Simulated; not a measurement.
**Rhodium, beta-Sn type under revPBE: structure, energy and stiffness**

The plan for rhodium in the beta-Sn type structure: relax it, solve it on a dense k-mesh, then scale the cell to 7 volumes from 88 to 112 % of the relaxed one and try a fit of the equation of state. Spin polarisation is left out. The k-meshes are 14×14×9 for the relaxation; 20×20×19 for the dense run; 14×14×13 for the volumes.

Program: an electronic-structure code. Level of theory: DFT revPBE, plane waves (420 eV) with PAW, scalar-relativistic; the PAW data stem from PBE, with regenerated cores. These are calculated values, not measurements.

## (1) Starting point

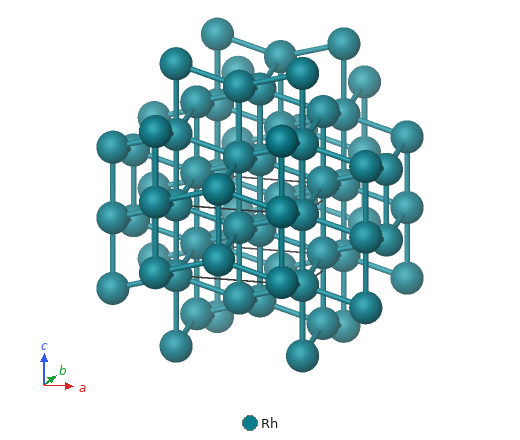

The structure, seen slightly off an axis (rhodium blue). 1×1×2 conventional cells are drawn; the run uses a primitive one. Any atoms on the faces are drawn again on the opposite ones, and bonded neighbours outside are added.

Structure file:

```xyz
2
Lattice="-2.3647 2.3647 1.2911 2.3647 -2.3647 1.2911 2.3647 2.3647 -1.2911" Properties=species:S:1:pos:R:3 pbc="T T T"
Rh    0.0000    0.0000    0.0000
Rh    0.0000    2.3647    0.6456
```

## (2) Relaxing cell and atoms

Input file input.yaml:

```yaml
crystal:
  lattice:
    - [-2.3646850272, 2.3646850272, 1.2911180249]
    - [2.3646850272, -2.3646850272, 1.2911180249]
    - [2.3646850272, 2.3646850272, -1.2911180249]
  atoms:
    - { symbol: Rh, position: [0.0, 0.0, 0.0] }
    - { symbol: Rh, position: [0.75, 0.25, 0.5] }
hamiltonian:
  xc: revpbe
  pseudopotentials:
    kind: paw
    paw:
      Rh: "pseudopotentials/Rh.paw"
basis:
  ecutwfc: 420
  fft_grid_basis: typed
kpoints:
  mp_grid: { grid: [14, 14, 9], shift: [0, 0, 0] }
magnetization:
  spin_polarized: false
scf:
  occupations: { method: fermi_dirac, width: 0.1 }
relax:
  max_steps: 60
  f_tol: 0.01
  cell: {}
output:
  write_density: true
  write_potential: true
  elf: true
  volumetric_format: npy
```

Log:

```text
Warning: crystal.symmetry: narrowed to the stabiliser of the k-point mesh — unitary ops 16 → 4; excluded 12 operations that carry a point of the 14×14×9 mesh (shift [0, 0, 0]) off the mesh (the run samples exactly the mesh kpoints.mp_grid names, as under crystal.symmetry.detect: false, and its converged state has the mesh's symmetry, not the crystal's; ε∞, the Born charges and the force constants of a linear response (`dielectric:` by the response, `phonons.method: dfpt`) are averaged over those of the crystal's operations that the state keeps within a tolerance, where `mesh_tensors`, `unaveraged_element` or `gamma_mean_max_change_ev_ang2` stands beside them; a row that `dielectric.field_direction` solves alone is averaged likewise, with nothing beside; a Γ-centred mesh of equal divisions is mapped onto itself by every operation and keeps the whole group, as does a half-shifted one under kpoints.further_shifts: images)
Warning: RAYON_NUM_THREADS=2 ignored (pool sized by the plan → 2); use --threads N
Engine: dft, aarch64-unknown-linux-gnu
Pseudopotentials: kind: paw
Pseudopotential: Rh, paw, valence charge 17, recommended cutoff 420 eV (normal), <dir>
Functional definition: revPBE
  parameter kappa = 1.245
  parameter beta = 0.06672455060314922
  exchange = pbe_x(kappa = kappa, mu = beta*pi^2/3)
  correlation = pbe_c(beta = beta)
Crystal: 2 atoms, lattice volume = 28.878 Å³
Basis set: ecut = 420 eV, 541 PW (Γ), exchange–correlation on 48×48×48 points (8 copies of the dense FFT grid, shifted against one another)
Bands: 21, of which v1, the nominal top of the filled ones, is band 17 counted from 1 (16 counted from 0)
Symmetry: 4 space group operations
k-points: 477 of 1764
Non-local potential: Rh, projectors of the file, l = 0: 3, l = 1: 2, l = 2: 2, l = 3: 1
PAW form: soft (Blöchl's): semilocal exchange-correlation on the pseudo side does not see the compensation charge
PAW frozen core: Rh, regenerated for the run's functional, and the local potential with it (the file was generated under x = pbe(κ = 0.804, μ = 0.2195149727645171), c = pbe(β = 0.06672455060314922))
PAW one-centre angular grid: Rh, 590 points (default); XC on 64 Gauss nodes
Initial density: superposition of atomic densities (neutral atoms: chi_scale 0, normalization atom), corrected by the library's trained network
Initial wavefunctions: pseudopotential atomic-orbital guess
Functional: x = revpbe(κ = 1.245, μ = 0.2195149727645171), c = pbe(β = 0.06672455060314922)
SCF iter   1: F=—  HF=-12815.219447 eV  |F-HF|=—  |Δ(HF+E_count)|=         —  Δρ=8.20e-3  dr2=7.38e-3  ethr=1.77e-3  ⟨swp⟩=5.0  Hψ=39774  notcnv=0
preconditioner: auto → Kerker (q_TF=auto, 2.804 Å⁻¹)  [metal: Δε(μ)=0.010 eV  Ē_g=7.171 eV  σ=0.100 eV  W_gap=0.03  n_scr=16 (ndim 8)  ℏωp=29.3 eV  f_vac=0.000  D(μ)=2.86/eV (n_scr^D=44)]
SCF iter   2: F=—  HF=-12815.220870 eV  |F-HF|=—  |Δ(HF+E_count)|=   1.42e-3  Δρ=4.08e-3  dr2=1.89e-3  ethr=2.17e-5  ⟨swp⟩=1.9  Hψ=16890  notcnv=0
SCF iter   3: F=—  HF=-12815.220957 eV  |F-HF|=—  |Δ(HF+E_count)|=   8.69e-5  Δρ=8.03e-4  dr2=9.23e-5  ethr=5.56e-6  ⟨swp⟩=2.5  Hψ=13985  notcnv=0
SCF iter   4: F=—  HF=-12815.220991 eV  |F-HF|=—  |Δ(HF+E_count)|=   3.39e-5  Δρ=1.42e-4  dr2=3.09e-6  ethr=2.71e-7  ⟨swp⟩=2.5  Hψ=13794  notcnv=0
SCF iter   5: F=—  HF=-12815.220992 eV  |F-HF|=—  |Δ(HF+E_count)|=   4.93e-7  Δρ=5.97e-5  dr2=3.54e-7  ethr=9.10e-9  ⟨swp⟩=2.2  Hψ=17974  notcnv=0
SCF iter   6: F=-12815.220992 eV  HF=-12815.220992 eV  |F-HF|=6.60e-9  |Δ(HF+E_count)|=   1.76e-7  Δρ=1.63e-5  dr2=2.47e-8  ethr=2.94e-10  ⟨swp⟩=7.7  Hψ=59650  notcnv=0
SCF 1 converged in 6 iterations: F = -12815.220992 eV  dr2 = 2.47e-8
relax step   1: F+E_penalty+E_count = -12815.22099168 eV  Δ(F+E_penalty+E_count) = +0.000e0 eV  max|allowed force component| = 4.395e-4 eV/Å  Δτ_max = 0.0000 Å  P = +22.331 GPa  Ω = 28.878 Å³  (6 SCF iters, dr2 threshold 1.00e-7 eV, accepted)
[... from here on, the SCF cycles and remarks between the steps are left out ...]
relax step   2: F+E_penalty+E_count = -12815.41791080 eV  Δ(F+E_penalty+E_count) = -1.969e-1 eV  max|allowed force component| = 6.911e-5 eV/Å  Δτ_max = 0.0000 Å  P = -0.524 GPa  Ω = 31.771 Å³  energy of the carried Pulay correction = -2.411e-3 eV  (6 SCF iters, dr2 threshold 2.00e-7 eV, accepted)
relax step   3: F+E_penalty+E_count = -12815.42115756 eV  Δ(F+E_penalty+E_count) = -3.247e-3 eV  max|allowed force component| = 1.066e-4 eV/Å  Δτ_max = 0.0000 Å  P = -0.210 GPa  Ω = 31.733 Å³  energy of the carried Pulay correction = -2.363e-3 eV  (6 SCF iters, dr2 threshold 2.00e-7 eV, accepted)
relax step   4: F+E_penalty+E_count = -12815.42242979 eV  Δ(F+E_penalty+E_count) = -1.272e-3 eV  max|allowed force component| = 7.837e-6 eV/Å  Δτ_max = 0.0000 Å  P = +0.079 GPa  Ω = 31.706 Å³  energy of the carried Pulay correction = -2.324e-3 eV  (6 SCF iters, dr2 threshold 2.00e-7 eV, accepted)
relax step   5: F+E_penalty+E_count = -12815.42242587 eV  Δ(F+E_penalty+E_count) = +3.922e-6 eV  max|allowed force component| = 1.525e-4 eV/Å  Δτ_max = 0.0001 Å  P = +0.017 GPa  Ω = 31.717 Å³  energy of the carried Pulay correction = -2.332e-3 eV  (6 SCF iters, accepted)
relax step   6: F+E_penalty+E_count = -12815.42242482 eV  Δ(F+E_penalty+E_count) = +1.046e-6 eV  max|allowed force component| = 3.873e-4 eV/Å  Δτ_max = 0.0002 Å  P = -0.022 GPa  Ω = 31.724 Å³  energy of the carried Pulay correction = -2.337e-3 eV  (6 SCF iters, accepted)
relax step   7: F+E_penalty+E_count = -12815.42297825 eV  Δ(F+E_penalty+E_count) = -5.534e-4 eV  max|allowed force component| = 3.934e-3 eV/Å  Δτ_max = 0.0037 Å  P = -0.188 GPa  Ω = 31.751 Å³  energy of the carried Pulay correction = -2.358e-3 eV  (6 SCF iters, dr2 threshold 1.11e-8 eV, accepted)
relax step   8: F+E_penalty+E_count = -12815.45345709 eV  Δ(F+E_penalty+E_count) = -3.048e-2 eV  max|allowed force component| = 3.887e-2 eV/Å  Δτ_max = 0.0268 Å  P = -1.725 GPa  Ω = 31.908 Å³  energy of the carried Pulay correction = -2.481e-3 eV  (6 SCF iters, dr2 threshold 2.00e-7 eV, accepted)
relax step   9: F+E_penalty+E_count = -12815.53784284 eV  Δ(F+E_penalty+E_count) = -8.439e-2 eV  max|allowed force component| = 5.698e-2 eV/Å  Δτ_max = 0.0352 Å  P = -2.963 GPa  Ω = 31.792 Å³  energy of the carried Pulay correction = -2.409e-3 eV  (6 SCF iters, dr2 threshold 2.00e-7 eV, accepted)
relax step  10: F+E_penalty+E_count = -12815.63390566 eV  Δ(F+E_penalty+E_count) = -9.606e-2 eV  max|allowed force component| = 3.167e-2 eV/Å  Δτ_max = 0.0286 Å  P = -0.664 GPa  Ω = 31.089 Å³  energy of the carried Pulay correction = -1.884e-3 eV  (6 SCF iters, dr2 threshold 2.00e-7 eV, accepted)
relax step  11: F+E_penalty+E_count = -12815.67800764 eV  Δ(F+E_penalty+E_count) = -4.410e-2 eV  max|allowed force component| = 1.386e-1 eV/Å  Δτ_max = 0.0286 Å  P = +1.642 GPa  Ω = 30.482 Å³  energy of the carried Pulay correction = -1.428e-3 eV  (6 SCF iters, dr2 threshold 2.00e-7 eV, accepted)
relax step  12: F+E_penalty+E_count = -12815.68157912 eV  Δ(F+E_penalty+E_count) = -3.571e-3 eV  max|allowed force component| = 2.765e-2 eV/Å  Δτ_max = 0.0155 Å  P = -0.231 GPa  Ω = 30.729 Å³  energy of the carried Pulay correction = -1.630e-3 eV  (6 SCF iters, dr2 threshold 2.00e-7 eV, accepted)
relax step  13: F+E_penalty+E_count = -12815.68338325 eV  Δ(F+E_penalty+E_count) = -1.804e-3 eV  max|allowed force component| = 1.543e-2 eV/Å  Δτ_max = 0.0011 Å  P = +0.063 GPa  Ω = 30.693 Å³  energy of the carried Pulay correction = -1.610e-3 eV  (6 SCF iters, dr2 threshold 2.00e-7 eV, accepted)
relax step  14: F+E_penalty+E_count = -12815.70281773 eV  Δ(F+E_penalty+E_count) = -1.943e-2 eV  max|allowed force component| = 7.401e-2 eV/Å  Δτ_max = 0.0057 Å  P = +0.558 GPa  Ω = 30.523 Å³  energy of the carried Pulay correction = -1.478e-3 eV  (6 SCF iters, dr2 threshold 2.00e-7 eV, accepted)
relax step  15: F+E_penalty+E_count = -12815.79429243 eV  Δ(F+E_penalty+E_count) = -9.147e-2 eV  max|allowed force component| = 5.414e-2 eV/Å  Δτ_max = 0.0146 Å  P = -0.349 GPa  Ω = 30.295 Å³  energy of the carried Pulay correction = -1.265e-3 eV  (6 SCF iters, dr2 threshold 2.00e-7 eV, accepted)
relax step  16: F+E_penalty+E_count = -12815.92272151 eV  Δ(F+E_penalty+E_count) = -1.284e-1 eV  max|allowed force component| = 1.016e-2 eV/Å  Δτ_max = 0.0119 Å  P = -0.274 GPa  Ω = 29.794 Å³  energy of the carried Pulay correction = -8.162e-4 eV  (6 SCF iters, dr2 threshold 2.00e-7 eV, accepted)
relax step  17: F+E_penalty+E_count = -12815.91269255 eV  Δ(F+E_penalty+E_count) = +1.003e-2 eV  max|allowed force component| = 1.083e-1 eV/Å  Δτ_max = 0.0135 Å  P = +2.803 GPa  Ω = 29.064 Å³  energy of the carried Pulay correction = -1.942e-4 eV  (6 SCF iters, dr2 threshold 2.00e-7 eV, rejected (line search))
relax step  18: F+E_penalty+E_count = -12815.95111570 eV  Δ(F+E_penalty+E_count) = -2.839e-2 eV  max|allowed force component| = 4.408e-2 eV/Å  Δτ_max = 0.0032 Å  P = -1.242 GPa  Ω = 29.729 Å³  energy of the carried Pulay correction = -7.801e-4 eV  (9 SCF iters, accepted)
relax step  19: F+E_penalty+E_count = -12815.95349929 eV  Δ(F+E_penalty+E_count) = -2.384e-3 eV  max|allowed force component| = 2.807e-3 eV/Å  Δτ_max = 0.0038 Å  P = +0.000 GPa  Ω = 29.558 Å³  energy of the carried Pulay correction = -6.295e-4 eV  (6 SCF iters, dr2 threshold 2.00e-7 eV, accepted)
relax step  20: F+E_penalty+E_count = -12815.95362370 eV  Δ(F+E_penalty+E_count) = -1.244e-4 eV  max|allowed force component| = 2.805e-4 eV/Å  Δτ_max = 0.0005 Å  P = -0.057 GPa  Ω = 29.557 Å³  energy of the carried Pulay correction = -6.299e-4 eV  (6 SCF iters, dr2 threshold 2.00e-7 eV, accepted)
relax step  21: F+E_penalty+E_count = -12815.95363502 eV  Δ(F+E_penalty+E_count) = -1.133e-5 eV  max|allowed force component| = 1.260e-3 eV/Å  Δτ_max = 0.0001 Å  P = -0.006 GPa  Ω = 29.552 Å³  energy of the carried Pulay correction = -6.260e-4 eV  (6 SCF iters, accepted)
relax step  22: F+E_penalty+E_count = -12816.03611360 eV  Δ(F+E_penalty+E_count) = -8.248e-2 eV  max|allowed force component| = 7.541e-3 eV/Å  Δτ_max = 0.0000 Å  P = +4.361 GPa  Ω = 29.552 Å³  stress off target by 7.93e0 GPa  SCF on the basis re-selected at this cell (its energy is not comparable with the rows above)  (8 SCF iters)
relax step  23: F+E_penalty+E_count = -12816.05649904 eV  Δ(F+E_penalty+E_count) = -2.039e-2 eV  max|allowed force component| = 1.648e-2 eV/Å  Δτ_max = 0.0004 Å  P = +1.262 GPa  Ω = 29.921 Å³  energy of the carried Pulay correction = -3.279e-4 eV  (6 SCF iters, dr2 threshold 2.00e-7 eV, accepted)
relax step  24: F+E_penalty+E_count = -12816.05898512 eV  Δ(F+E_penalty+E_count) = -2.486e-3 eV  max|allowed force component| = 6.854e-4 eV/Å  Δτ_max = 0.0007 Å  P = -0.177 GPa  Ω = 30.107 Å³  energy of the carried Pulay correction = -5.013e-4 eV  (6 SCF iters, dr2 threshold 2.00e-7 eV, accepted)
relax step  25: F+E_penalty+E_count = -12816.05910206 eV  Δ(F+E_penalty+E_count) = -1.169e-4 eV  max|allowed force component| = 3.752e-3 eV/Å  Δτ_max = 0.0002 Å  P = +0.022 GPa  Ω = 30.079 Å³  energy of the carried Pulay correction = -4.772e-4 eV  (6 SCF iters, dr2 threshold 2.00e-7 eV, accepted)
relax step  26: F+E_penalty+E_count = -12816.05910294 eV  Δ(F+E_penalty+E_count) = -8.799e-7 eV  max|allowed force component| = 1.086e-4 eV/Å  Δτ_max = 0.0002 Å  P = +0.000 GPa  Ω = 30.083 Å³  energy of the carried Pulay correction = -4.792e-4 eV  (6 SCF iters, accepted)
relax step  27: F+E_penalty+E_count = -12816.05952069 eV  Δ(F+E_penalty+E_count) = -4.177e-4 eV  max|allowed force component| = 3.266e-4 eV/Å  Δτ_max = 0.0000 Å  P = -0.029 GPa  Ω = 30.083 Å³  stress off target by 3.78e-2 GPa  SCF on the basis re-selected at this cell (its energy is not comparable with the rows above)  (6 SCF iters)
basis re-selected at this cell: Δ(F+E_penalty+E_count) = -4.177e-4 eV, ΔP = -0.029 GPa vs the last step (what re-selecting the basis moved, of the pressure what is left beyond the Pulay correction that the steps carried, after the strain that the cell walked since its last selection, with what the two solves' SCF thresholds leave and, on support functions, any second-order correction that the steps lacked; it is no measure of the basis error at this ecutwfc). This SCF's stress stands 3.78e-2 GPa from its target on what of the cell is left free (relax.cell.stress_tol is 5.00e-2 GPa) and its largest allowed force component is 3.27e-4 eV/Å (relax.f_tol is 1.00e-2 eV/Å): within both
SCF converged after 6 iterations
Free energy (F): -12816.059521 eV
Harris-Foulkes:  -12816.059521 eV  (|F-HF|=0.00e0)
Internal energy: -12815.959512 eV  (E = F + TS)
E sigma→0 (E₀):  -12816.009516 eV
Entropy (-TS):   -0.100009 eV (-50.004 meV/atom)
Fermi energy:    20.047645 eV
--- Per-component energies (eV) ---
  E_band       = -242.494488
  E_kinetic    = 1144.792131
  E_local      = -3440.295272  (includes V_loc(G=0)·N_el)
  E_nonlocal   = 709.154084
  E_hartree    = 1220.592009
  E_xc         = -442.924248
  E_vxc        = -555.410560  (∫ρ·V_xc dr)
  E_paw        = -7184.659908  (= ΣΔE_a)
  E_vpaw       = -541.920699  (= ΣTr[D̂ρ^β])
  E_aug_tail   = 0.001786  (compensation charges beyond the density's cutoff)
  E_ewald      = -4822.470371
  E_core_change = -0.149725  (= ΣΔE_core)
  E_smearing   = -0.100009  (= −TS)
  E_closure    = 0.000000  (closes the sum)
  Σ components = -12816.059521   (vs F -12816.059521, Δ=0.00e0)
--- Forces (eV/Å), atoms counted from 1 ---
  atom   1  Rh     0.00032655    -0.00032655     0.00000000
  atom   2  Rh    -0.00032655     0.00032655    -0.00000000
  max |Σ_I F_I| component: 0.00e0 eV/Å
--- Stress (GPa, compression-positive) ---
       -0.035874       0.000757       0.005497
        0.000757      -0.035874       0.005497
        0.005497       0.005497      -0.015325
  P = ⅓ Tr σ = -0.0290 GPa (-0.290 kbar)
--- Band table (eV; the first three rows and the last of 477) ---
  k-point 0: bands = ["-58.6505", "-58.5152", "-26.9098", "-26.3899", "-26.2658", "-26.1914", "-26.1733", "-26.1374", "12.7499", "14.2972", "15.3450", "16.2795", "16.8982", "18.4272", "18.5067", "19.2858", "19.7080", "20.2193", "21.2010", "22.6625", "29.9903"]
  k-point 1: bands = ["-58.6428", "-58.5156", "-26.8850", "-26.4230", "-26.2597", "-26.2094", "-26.1860", "-26.1727", "13.0686", "14.5968", "15.3576", "16.3421", "16.8624", "18.4004", "18.5389", "18.8958", "19.9768", "20.1061", "20.2029", "24.0948", "29.9217"]
  k-point 2: bands = ["-58.6217", "-58.5179", "-26.8147", "-26.5034", "-26.3107", "-26.2626", "-26.2433", "-26.1723", "13.9269", "15.2198", "15.5115", "16.3947", "16.8565", "18.1092", "18.3228", "18.5370", "19.4157", "20.2125", "20.2519", "26.2577", "29.2105"]
  k-point 476: bands = ["-58.5536", "-58.5504", "-26.8430", "-26.8375", "-26.2752", "-26.2689", "-26.2084", "-26.1756", "14.6206", "14.6391", "16.1734", "16.6332", "18.2634", "18.2777", "19.2541", "19.6760", "19.9088", "20.3880", "20.9167", "21.3910", "28.0227"]
--- Relaxed structure (25 steps of the walk, 24 accepted, 2 SCFs on fresh bases) ---
  F+E_penalty+E_count = -12816.05952069 eV   max|allowed force component| = 3.266e-4 eV/Å   (the final SCF, on the basis selected at the relaxed cell)
  cell:  # Å, volume = 30.0826 Å³
    - [-2.6886974591915767, 3.093550337891072, 1.3194238218645327]
    - [3.093550337891072, -2.6886974591915767, 1.3194238218645327]
    - [1.8828656600146472, 1.8828656600146472, -0.5779350330656434]
  atoms:
    - { symbol: Rh, position: [0.01020970929252431, -0.01020970929252431, 0.0] }
    - { symbol: Rh, position: [0.7397902907074759, 0.2602097092925244, 0.5000000000000003] }
```

Run time: 3 min. Hardware: 2 threads of an Arm CPU, shared host; peak memory 0.52 GiB.

The steps of the relaxation:

```
step  energy change (meV/atom)  largest force (eV/Å)  pressure (GPa)  volume (Å³/atom)  accepted
   1                      0.00                0.0004           22.33            14.439       yes
   2                    -98.46                0.0001           -0.52            15.886       yes
   3                   -100.08                0.0001           -0.21            15.866       yes
   4                   -100.72                0.0000            0.08            15.853       yes
   5                   -100.72                0.0002            0.02            15.859       yes
   6                   -100.72                0.0004           -0.02            15.862       yes
   7                   -100.99                0.0039           -0.19            15.875       yes
   8                   -116.23                0.0389           -1.73            15.954       yes
   9                   -158.43                0.0570           -2.96            15.896       yes
  10                   -206.46                0.0317           -0.66            15.544       yes
  11                   -228.51                0.1386            1.64            15.241       yes
  12                   -230.29                0.0276           -0.23            15.364       yes
  13                   -231.20                0.0154            0.06            15.347       yes
  14                   -240.91                0.0740            0.56            15.261       yes
  15                   -286.65                0.0541           -0.35            15.148       yes
  16                   -350.86                0.0102           -0.27            14.897       yes
  17                   -345.85                0.1083            2.80            14.532        no
  18                   -365.06                0.0441           -1.24            14.865       yes
  19                   -366.25                0.0028            0.00            14.779       yes
  20                   -366.32                0.0003           -0.06            14.779       yes
  21                   -366.32                0.0013           -0.01            14.776       yes
  22                   -407.56                0.0075            4.36            14.776       yes
  23                   -417.75                0.0165            1.26            14.960       yes
  24                   -419.00                0.0007           -0.18            15.054       yes
  25                   -419.06                0.0038            0.02            15.040       yes
  26                   -419.06                0.0001            0.00            15.041       yes
  27                   -419.26                0.0003           -0.03            15.041       yes
```

Steps that repeat a cell are solved on a basis chosen anew, so their changes of energy are no gain of the relaxation.

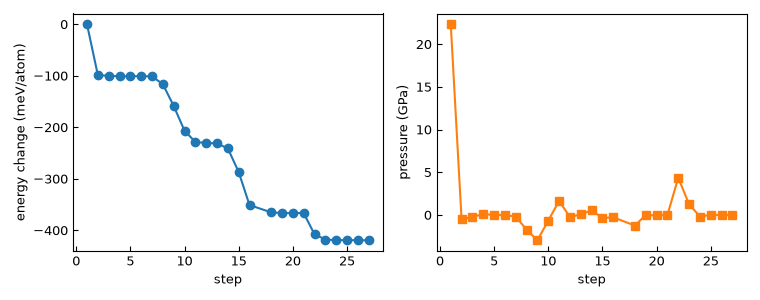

Energy and pressure over the accepted steps.

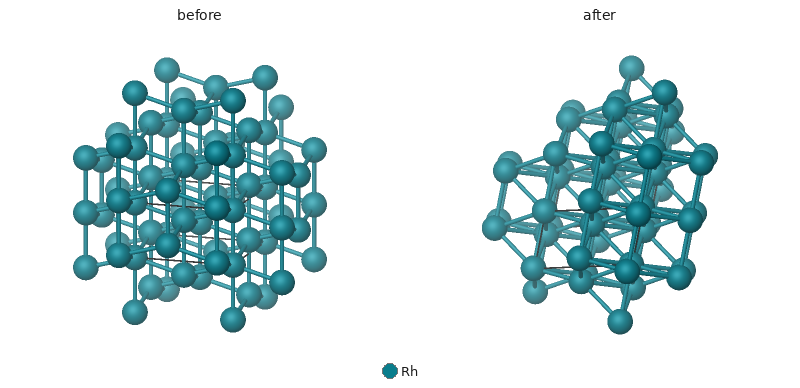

Start and end of the relaxation side by side. The cells drawn are those of the first picture.

The cell of the run, before and after:

|  | before | after | change |
| --- | --- | --- | --- |
| a (Å) | 3.585 | 4.306 | +20.1 % |
| b (Å) | 3.585 | 4.306 | +20.1 % |
| c (Å) | 3.585 | 2.725 | -24.0 % |
| α (°) | 97.45 | 90.00 | -7.6 % |
| β (°) | 97.45 | 90.00 | -7.6 % |
| γ (°) | 137.78 | 143.45 | +4.1 % |
| volume (Å³/atom) | 14.439 | 15.041 | +4.2 % |
| shortest distance (Å) | 2.451 | 2.597 | +6.0 % |
| space group (spins left aside) | I4_1/amd | Cmcm | changed |

(Continued in part 2 of 2.)
